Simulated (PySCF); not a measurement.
# C2H5ClOSi: core binding energies at several levels of theory, part 2 of 4

PySCF 2.14.0. Atoms count from 0. Earlier steps stand in the parts before.

## (5) Core holes by ΔSCF: PBE0, X2C

Job settings and geometry (Å):

```
{"job": {"kind": "xps", "xc": "PBE0"}, "charge": 0, "multiplicity": 1}
C      1.083449     3.385595     2.390236
C      1.657102     3.264249     1.192431
O      2.965183     3.017262     0.945753
Si     4.114287     2.402320     1.981344
Cl     4.645383     3.782893     3.419983
H      1.647641     3.320383     3.323927
H      0.011259     3.576935     2.451439
H      1.086548     3.365029     0.263442
H      3.577131     1.202581     2.674807
H      5.298796     2.128574     1.138709
```

Method: delta-SCF UKS PBE0, pcX-2 on the ionised atom, pcseg-1 elsewhere, spin-free X2C.

The program printed:

```text
ground state, core basis on atom 0 (C), 134 functions
  cycle   1  E = -905.51247297  |g| = 5.75e-01
  cycle   2  E = -905.45406373  |g| = 8.02e-01
  cycle   3  E = -905.58200442  |g| = 9.77e-02
  cycle   4  E = -905.58365508  |g| = 4.17e-02
  cycle   5  E = -905.58405773  |g| = 1.34e-02
  cycle   6  E = -905.58410541  |g| = 2.64e-03
  cycle   7  E = -905.58410632  |g| = 2.56e-04
  E(ground) = -905.58368448 Eh
hole in C 1s of atom 0
  cycle   1  E = -894.36483175  |g| = 1.51e+00
  cycle   2  E = -893.91215182  |g| = 1.68e+00
  cycle   3  E = -894.85738489  |g| = 4.26e-01
  cycle   4  E = -894.89708857  |g| = 2.98e-01
  cycle   5  E = -894.93087234  |g| = 4.28e-02
  cycle   6  E = -894.93154050  |g| = 1.51e-02
  cycle   7  E = -894.93167404  |g| = 3.28e-03
  cycle   8  E = -894.93169182  |g| = 1.62e-03
  cycle   9  E = -894.93169956  |g| = 8.62e-04
  cycle  10  E = -894.93170074  |g| = 3.18e-04
  E(ion) = -894.93131165 Eh   <S^2> = 0.7721   hole on atom = 1.000   binding energy = 289.866 eV
ground state, core basis on atom 1 (C), 134 functions
  cycle   1  E = -905.58633386  |g| = 6.06e-02
  cycle   2  E = -905.58619921  |g| = 3.14e-02
  cycle   3  E = -905.58620987  |g| = 3.03e-02
  cycle   4  E = -905.58643458  |g| = 4.90e-03
  cycle   5  E = -905.58643957  |g| = 4.55e-04
  E(ground) = -905.58607581 Eh
hole in C 1s of atom 1
  cycle   1  E = -894.29434156  |g| = 1.51e+00
  cycle   2  E = -893.61311589  |g| = 1.84e+00
  cycle   3  E = -894.78702444  |g| = 3.81e-01
  cycle   4  E = -894.82780888  |g| = 2.23e-01
  cycle   5  E = -894.85088369  |g| = 6.96e-02
  cycle   6  E = -894.85273740  |g| = 1.86e-02
  cycle   7  E = -894.85296352  |g| = 5.48e-03
  cycle   8  E = -894.85307235  |g| = 3.58e-03
  cycle   9  E = -894.85314849  |g| = 2.07e-03
  cycle  10  E = -894.85316799  |g| = 9.08e-04
  cycle  11  E = -894.85317000  |g| = 3.21e-04
  E(ion) = -894.85282840 Eh   <S^2> = 0.8001   hole on atom = 1.000   binding energy = 292.067 eV
ground state, core basis on atom 2 (O), 134 functions
  cycle   1  E = -905.61496104  |g| = 9.31e-02
  cycle   2  E = -905.61468183  |g| = 5.23e-02
  cycle   3  E = -905.61474630  |g| = 4.91e-02
  cycle   4  E = -905.61516209  |g| = 6.01e-03
  cycle   5  E = -905.61517204  |g| = 9.93e-04
  cycle   6  E = -905.61517186  |g| = 1.76e-04
  E(ground) = -905.61488227 Eh
hole in O 1s of atom 2
  cycle   1  E = -885.00284751  |g| = 2.24e+00
  cycle   2  E = -884.55690467  |g| = 2.18e+00
  cycle   3  E = -885.73934320  |g| = 4.58e-01
  cycle   4  E = -885.77374943  |g| = 3.35e-01
  cycle   5  E = -885.83336327  |g| = 4.26e-02
  cycle   6  E = -885.83401574  |g| = 1.30e-02
  cycle   7  E = -885.83411311  |g| = 2.36e-03
  cycle   8  E = -885.83411588  |g| = 9.91e-04
  cycle   9  E = -885.83411610  |g| = 2.84e-04
  E(ion) = -885.83370308 Eh   <S^2> = 0.7582   hole on atom = 1.000   binding energy = 538.273 eV
ground state, core basis on atom 3 (Si), 145 functions
  cycle   1  E = -905.65764627  |g| = 2.20e-01
  cycle   2  E = -905.65641620  |g| = 1.13e-01
  cycle   3  E = -905.65650362  |g| = 1.06e-01
  cycle   4  E = -905.65862443  |g| = 1.56e-02
  cycle   5  E = -905.65868272  |g| = 3.15e-03
  cycle   6  E = -905.65868590  |g| = 5.07e-04
  cycle   7  E = -905.65868678  |g| = 1.00e-04
  E(ground) = -905.65829104 Eh
hole in Si 1s of atom 3
  cycle   1  E = -836.73286009  |g| = 4.38e+00
  cycle   2  E = -836.82713325  |g| = 2.07e+00
  cycle   3  E = -837.42166807  |g| = 8.11e-01
  cycle   4  E = -837.76992587  |g| = 2.47e-01
  cycle   5  E = -837.80167545  |g| = 6.17e-02
  cycle   6  E = -837.80307528  |g| = 2.79e-02
  cycle   7  E = -837.80334266  |g| = 9.90e-03
  cycle   8  E = -837.80338921  |g| = 2.57e-03
  cycle   9  E = -837.80339248  |g| = 7.57e-04
  cycle  10  E = -837.80339242  |g| = 2.64e-04
  E(ion) = -837.80297803 Eh   <S^2> = 0.7519   hole on atom = 1.000   binding energy = 1846.437 eV
hole in Si 2p of atom 3
  cycle   1  E = -901.35069263  |g| = 1.23e+00
  cycle   2  E = -901.23895387  |g| = 1.08e+00
  cycle   3  E = -901.62302141  |g| = 2.97e-01
  cycle   4  E = -901.67264097  |g| = 6.63e-02
  cycle   5  E = -901.67426571  |g| = 3.61e-02
  cycle   6  E = -901.67475703  |g| = 1.01e-02
  cycle   7  E = -901.67480454  |g| = 2.62e-03
  cycle   8  E = -901.67480824  |g| = 9.60e-04
  cycle   9  E = -901.67480796  |g| = 3.32e-04
  E(ion) = -901.67437566 Eh   <S^2> = 0.7527   hole on atom = 1.003   binding energy = 108.408 eV
  2p3/2 = 108.253 eV   2p1/2 = 108.875 eV
ground state, core basis on atom 4 (Cl), 145 functions
  cycle   1  E = -905.76840830  |g| = 3.24e-01
  cycle   2  E = -905.76852839  |g| = 3.53e-02
  cycle   3  E = -905.76851254  |g| = 3.06e-02
  cycle   4  E = -905.76867786  |g| = 9.20e-03
  cycle   5  E = -905.76869113  |g| = 2.31e-03
  cycle   6  E = -905.76869099  |g| = 5.07e-04
  cycle   7  E = -905.76869187  |g| = 6.94e-05
  E(ground) = -905.76812463 Eh
hole in Cl 1s of atom 4
  cycle   1  E = -800.67842412  |g| = 5.51e+00
  cycle   2  E = -801.32125753  |g| = 1.99e+00
  cycle   3  E = -801.78797427  |g| = 5.92e-01
  cycle   4  E = -801.88499734  |g| = 3.12e-01
  cycle   5  E = -801.91951417  |g| = 1.19e-01
  cycle   6  E = -801.92505657  |g| = 2.10e-02
  cycle   7  E = -801.92525389  |g| = 7.87e-03
  cycle   8  E = -801.92528591  |g| = 2.22e-03
  cycle   9  E = -801.92528762  |g| = 2.74e-04
  E(ion) = -801.92463892 Eh   <S^2> = 0.7512   hole on atom = 1.000   binding energy = 2825.725 eV
hole in Cl 2p of atom 4
  cycle   1  E = -897.72922652  |g| = 1.66e+00
  cycle   2  E = -897.87884846  |g| = 1.10e+00
  cycle   3  E = -898.16985025  |g| = 2.09e-01
  cycle   4  E = -898.17912035  |g| = 1.62e-01
  cycle   5  E = -898.18904948  |g| = 3.41e-02
  cycle   6  E = -898.18957956  |g| = 1.06e-02
  cycle   7  E = -898.18963609  |g| = 2.26e-03
  cycle   8  E = -898.18963802  |g| = 7.57e-04
  cycle   9  E = -898.18963785  |g| = 1.29e-04
  E(ion) = -898.18902835 Eh   <S^2> = 0.7524   hole on atom = 1.001   binding energy = 206.238 eV
  2p3/2 = 205.597 eV   2p1/2 = 207.243 eV
```

Wall time 38 s (1 thread of Arm Neoverse V2, shared host); peak memory 0.62 GiB.

Binding energies by hole, beside the orbital energy of the ground state; the difference holds orbital relaxation and, for a density functional, its self-interaction error:

```tsv
hole	stands for	environment	ΔSCF (eV; 2p as the shell's mean)	−ε (eV)	⟨S²⟩
C1s on C0	C0	β carbon of an enol-ether or enamine type C=C	289.87	278.3	0.772
C1s on C1	C1	alkene carbon bearing oxygen	292.07	280.3	0.800
O1s on O2	O2	oxygen bonded to C, Si	538.27	524.1	0.758
Si1s on Si3	Si3	silicon bonded to Cl, O, 2 H	1846.44	1808.5	0.752
Si2p on Si3	Si3	silicon bonded to Cl, O, 2 H	108.46	101.3	0.753
Cl1s on Cl4	Cl4	chlorine bonded to Si	2825.73	2777.2	0.751
Cl2p on Cl4	Cl4	chlorine bonded to Si	206.15	197.6	0.752
```

With the spin-orbit splitting: Si3 2p3/2 108.25, 2p1/2 108.87 eV; Cl4 2p3/2 205.60, 2p1/2 207.24 eV. The table gives each 2p level as the mean over the whole 2p shell (two parts 2p3/2, one part 2p1/2), which differs a little from the single hole in the log.

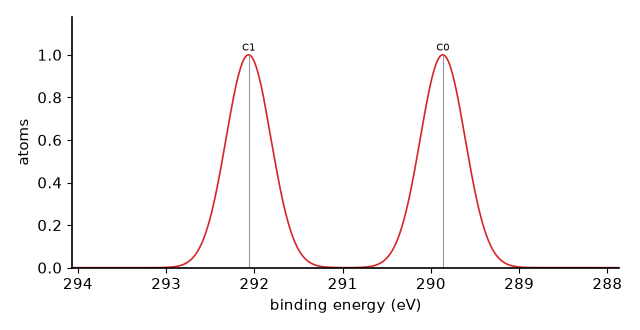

The C1s photoelectron lines, weighted by the number of atoms. Lines are broadened to a width of 0.60 eV (Gaussian).

## (6) Core-electron binding energies: PBE, X2C

Same as in step 5 but for these lines:

```diff
@@ -1,2 +1,2 @@
-{"job": {"kind": "xps", "xc": "PBE0"}, "charge": 0, "multiplicity": 1}
+{"job": {"kind": "xps", "xc": "PBE"}, "charge": 0, "multiplicity": 1}
 C      1.083449     3.385595     2.390236
```

Level: delta-SCF UKS PBE, pcX-2 on the ionised atom, pcseg-1 elsewhere, spin-free X2C.

The program printed:

```text
ground state, core basis on atom 0 (C), 134 functions
  cycle   1  E = -905.41519260  |g| = 6.87e-01
  cycle   2  E = -905.12659500  |g| = 1.36e+00
  cycle   3  E = -905.50857683  |g| = 2.07e-01
  cycle   4  E = -905.51533288  |g| = 1.09e-01
  cycle   5  E = -905.51808816  |g| = 4.09e-02
  cycle   6  E = -905.51853233  |g| = 9.48e-03
  cycle   7  E = -905.51855693  |g| = 1.47e-03
  cycle   8  E = -905.51855671  |g| = 3.23e-04
  E(ground) = -905.51793644 Eh
hole in C 1s of atom 0
  cycle   1  E = -894.31353550  |g| = 1.52e+00
  cycle   2  E = -893.13892739  |g| = 2.14e+00
  cycle   3  E = -894.70735586  |g| = 6.53e-01
  cycle   4  E = -894.75566636  |g| = 5.66e-01
  cycle   5  E = -894.87800041  |g| = 7.89e-02
  cycle   6  E = -894.88018406  |g| = 3.56e-02
  cycle   7  E = -894.88090596  |g| = 7.19e-03
  cycle   8  E = -894.88092747  |g| = 2.70e-03
  cycle   9  E = -894.88093262  |g| = 8.39e-04
  cycle  10  E = -894.88093234  |g| = 3.96e-04
  E(ion) = -894.88035956 Eh   <S^2> = 0.7658   hole on atom = 1.000   binding energy = 289.463 eV
ground state, core basis on atom 1 (C), 134 functions
  cycle   1  E = -905.52026270  |g| = 7.55e-02
  cycle   2  E = -905.51959947  |g| = 5.65e-02
  cycle   3  E = -905.51925371  |g| = 6.60e-02
  cycle   4  E = -905.52036362  |g| = 1.67e-02
  cycle   5  E = -905.52042152  |g| = 1.84e-03
  cycle   6  E = -905.52042179  |g| = 3.53e-04
  E(ground) = -905.51987661 Eh
hole in C 1s of atom 1
  cycle   1  E = -894.24571243  |g| = 1.52e+00
  cycle   2  E = -888.45138968  |g| = 3.25e+00
  cycle   3  E = -894.17159274  |g| = 1.04e+00
  cycle   4  E = -894.67533327  |g| = 5.91e-01
  cycle   5  E = -894.74801077  |g| = 3.43e-01
  cycle   6  E = -894.78194140  |g| = 2.08e-01
  cycle   7  E = -894.80383688  |g| = 3.77e-02
  cycle   8  E = -894.80453387  |g| = 1.22e-02
  cycle   9  E = -894.80463195  |g| = 3.31e-03
  cycle  10  E = -894.80463995  |g| = 1.12e-03
  cycle  11  E = -894.80464158  |g| = 4.65e-04
  E(ion) = -894.80412555 Eh   <S^2> = 0.7747   hole on atom = 1.000   binding energy = 291.590 eV
ground state, core basis on atom 2 (O), 134 functions
  cycle   1  E = -905.54795030  |g| = 1.17e-01
  cycle   2  E = -905.54653740  |g| = 9.71e-02
  cycle   3  E = -905.54639233  |g| = 9.89e-02
  cycle   4  E = -905.54815140  |g| = 2.15e-02
  cycle   5  E = -905.54827132  |g| = 2.31e-03
  cycle   6  E = -905.54827240  |g| = 4.71e-04
  E(ground) = -905.54784596 Eh
hole in O 1s of atom 2
  cycle   1  E = -884.94442616  |g| = 2.26e+00
  cycle   2  E = -883.57480619  |g| = 2.72e+00
  cycle   3  E = -885.42923301  |g| = 7.96e-01
  cycle   4  E = -885.50467899  |g| = 6.86e-01
  cycle   5  E = -885.77147661  |g| = 1.20e-01
  cycle   6  E = -885.77581524  |g| = 5.56e-02
  cycle   7  E = -885.77768637  |g| = 1.17e-02
  cycle   8  E = -885.77775980  |g| = 3.44e-03
  cycle   9  E = -885.77776556  |g| = 4.44e-04
  E(ion) = -885.77717950 Eh   <S^2> = 0.7566   hole on atom = 1.000   binding energy = 537.987 eV
ground state, core basis on atom 3 (Si), 145 functions
  cycle   1  E = -905.59179118  |g| = 2.79e-01
  cycle   2  E = -905.58809410  |g| = 1.66e-01
  cycle   3  E = -905.58375652  |g| = 2.15e-01
  cycle   4  E = -905.59249105  |g| = 4.63e-02
  cycle   5  E = -905.59304639  |g| = 1.15e-02
  cycle   6  E = -905.59307935  |g| = 2.37e-03
  cycle   7  E = -905.59308043  |g| = 5.07e-04
  cycle   8  E = -905.59307948  |g| = 1.45e-04
  E(ground) = -905.59250210 Eh
hole in Si 1s of atom 3
  cycle   1  E = -836.70384539  |g| = 4.42e+00
  cycle   2  E = -834.94977075  |g| = 2.88e+00
  cycle   3  E = -833.39737637  |g| = 2.14e+00
  cycle   4  E = -837.03940301  |g| = 9.82e-01
  cycle   5  E = -837.71491129  |g| = 3.49e-01
  cycle   6  E = -837.72064237  |g| = 3.57e-01
  cycle   7  E = -837.77702062  |g| = 1.35e-01
  cycle   8  E = -837.78419631  |g| = 4.25e-02
  cycle   9  E = -837.78516521  |g| = 1.83e-02
  cycle  10  E = -837.78530599  |g| = 7.88e-03
  cycle  11  E = -837.78534301  |g| = 2.10e-03
  cycle  12  E = -837.78534490  |g| = 5.01e-04
  cycle  13  E = -837.78534586  |g| = 1.05e-04
  E(ion) = -837.78475058 Eh   <S^2> = 0.7515   hole on atom = 1.000   binding energy = 1845.143 eV
hole in Si 2p of atom 3
  cycle   1  E = -901.29749723  |g| = 1.24e+00
  cycle   2  E = -900.04865767  |g| = 1.82e+00
  cycle   3  E = -901.42630712  |g| = 5.65e-01
  cycle   4  E = -901.61417821  |g| = 1.46e-01
  cycle   5  E = -901.61579448  |g| = 1.39e-01
  cycle   6  E = -901.62451655  |g| = 5.49e-02
  cycle   7  E = -901.62605681  |g| = 1.12e-02
  cycle   8  E = -901.62610520  |g| = 4.43e-03
  cycle   9  E = -901.62611292  |g| = 1.23e-03
  cycle  10  E = -901.62611502  |g| = 4.97e-04
  E(ion) = -901.62549555 Eh   <S^2> = 0.7517   hole on atom = 1.002   binding energy = 107.948 eV
  2p3/2 = 107.800 eV   2p1/2 = 108.431 eV
ground state, core basis on atom 4 (Cl), 145 functions
  cycle   1  E = -905.70393104  |g| = 4.13e-01
  cycle   2  E = -905.70384489  |g| = 6.01e-02
  cycle   3  E = -905.70328985  |g| = 7.31e-02
  cycle   4  E = -905.70437980  |g| = 2.06e-02
  cycle   5  E = -905.70444210  |g| = 7.55e-03
  cycle   6  E = -905.70445242  |g| = 2.62e-03
  cycle   7  E = -905.70445547  |g| = 3.95e-04
  E(ground) = -905.70366742 Eh
hole in Cl 1s of atom 4
  cycle   1  E = -800.65890830  |g| = 5.56e+00
  cycle   2  E = -799.77492296  |g| = 2.65e+00
  cycle   3  E = -792.06277052  |g| = 3.02e+00
  cycle   4  E = -801.84030050  |g| = 3.63e-01
  cycle   5  E = -801.70153385  |g| = 6.18e-01
  cycle   6  E = -801.90669767  |g| = 1.36e-01
  cycle   7  E = -801.91554373  |g| = 4.12e-02
  cycle   8  E = -801.91620470  |g| = 1.66e-02
  cycle   9  E = -801.91630978  |g| = 5.51e-03
  cycle  10  E = -801.91632497  |g| = 1.45e-03
  cycle  11  E = -801.91632462  |g| = 4.59e-04
  E(ion) = -801.91545623 Eh   <S^2> = 0.7509   hole on atom = 1.000   binding energy = 2824.221 eV
hole in Cl 2p of atom 4
  cycle   1  E = -897.67731309  |g| = 1.67e+00
  cycle   2  E = -896.40387423  |g| = 1.79e+00
  cycle   3  E = -897.81738444  |g| = 7.20e-01
  cycle   4  E = -898.13020055  |g| = 1.37e-01
  cycle   5  E = -898.13626896  |g| = 1.06e-01
  cycle   6  E = -898.13892744  |g| = 7.65e-02
  cycle   7  E = -898.14211132  |g| = 1.63e-02
  cycle   8  E = -898.14221427  |g| = 7.15e-03
  cycle   9  E = -898.14223622  |g| = 7.18e-04
  cycle  10  E = -898.14223655  |g| = 1.61e-04
  E(ion) = -898.14141941 Eh   <S^2> = 0.7514   hole on atom = 1.001   binding energy = 205.779 eV
  2p3/2 = 205.112 eV   2p1/2 = 206.772 eV
```

Run time: 19 s. Hardware: 1 thread of Arm Neoverse V2, shared host; peak memory 0.55 GiB.

The holes in one table. −ε is the ground-state orbital energy:

```tsv
hole	stands for	environment	ΔSCF (eV; 2p as the shell's mean)	−ε (eV)	⟨S²⟩
C1s on C0	C0	β carbon of an enol-ether or enamine type C=C	289.46	269.0	0.766
C1s on C1	C1	alkene carbon bearing oxygen	291.59	270.9	0.775
O1s on O2	O2	oxygen bonded to C, Si	537.99	511.7	0.757
Si1s on Si3	Si3	silicon bonded to Cl, O, 2 H	1845.14	1785.3	0.751
Si2p on Si3	Si3	silicon bonded to Cl, O, 2 H	108.01	95.7	0.752
Cl1s on Cl4	Cl4	chlorine bonded to Si	2824.22	2748.5	0.751
Cl2p on Cl4	Cl4	chlorine bonded to Si	205.67	190.3	0.751
```

With the spin-orbit splitting: Si3 2p3/2 107.80, 2p1/2 108.43 eV; Cl4 2p3/2 205.11, 2p1/2 206.77 eV. The table gives each 2p level as the mean over the whole 2p shell (two parts 2p3/2, one part 2p1/2), which differs a little from the single hole in the log.

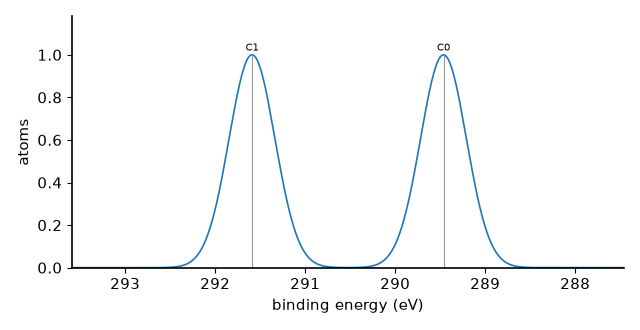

The C1s photoelectron lines, weighted by the number of atoms. Lines are broadened to a width of 0.60 eV (Gaussian).

(Part 2 of 4 ends here.)
